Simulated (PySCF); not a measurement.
```xyz
4
charge 1, multiplicity 1
At   -0.0396   -0.0669   -0.2168
O     1.3041    0.7614    1.0492
O     0.0493    1.5108    1.0472
O    -0.8352   -1.3964    0.7517
```

The computed structure is the end point of a PBE0/def2-TZVP with core potentials optimisation.

Work out the structure from the coordinates.

The species is AtO3(+). The point group is Cs. Coordination, clear cases only: 1 At trigonal pyramidal.

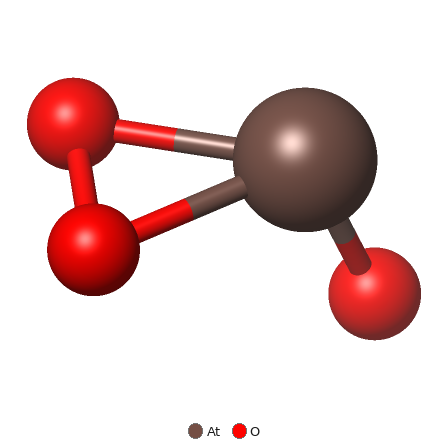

Cost: the calculation behind this (4 atoms in its input) took 49 s of wall time on 4 threads (processor not recorded).
